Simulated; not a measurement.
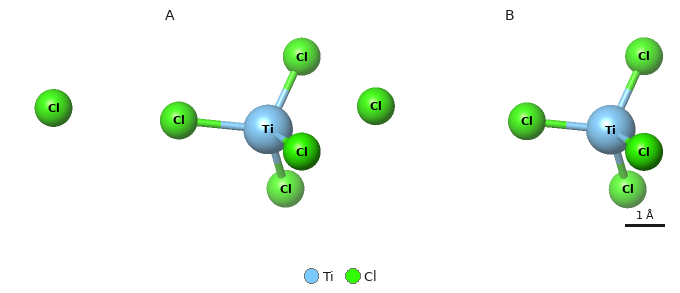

Two geometries of TiCl₅ (multiplicity 2), drawn at one scale. One is the start of a relaxation, the other its converged end. A ball-and-stick model, seen from a free direction.

Method: UHF/def2-SVP. (collinear spin; force threshold 0.03 eV/Å; at most 50 steps)

Which geometry has the lower energy?

Structure B is the relaxed one. The run was meant to prepare an end point of a later path (reaction) calculation, from a guessed geometry; whether the relaxed structure still is that end point isn't judged here. Over 7 geometry steps the energy falls by 16.3 kJ/mol. Largest force component: 1.9 eV/Å at the start, 0.0097 eV/Å at the end. The atom that moves furthest after the best rigid fit is a Cl atom (0.46 Å). Largest moves by element: Cl 0.46 Å, Ti 0.07 Å. Some distances before and after: Cl–Ti 2.313 → 2.170 Å, Cl–Ti 2.155 → 2.167 Å. The run took 89 s on 4 threads of Arm Neoverse V2, on a shared host, peak memory 0.84 GiB.

Limits of the set-up: the start holds two separate molecules, 3.2 Å apart at their closest, whose relative position is a soft coordinate and is computed without a dispersion correction; Hartree-Fock leaves out electron correlation.
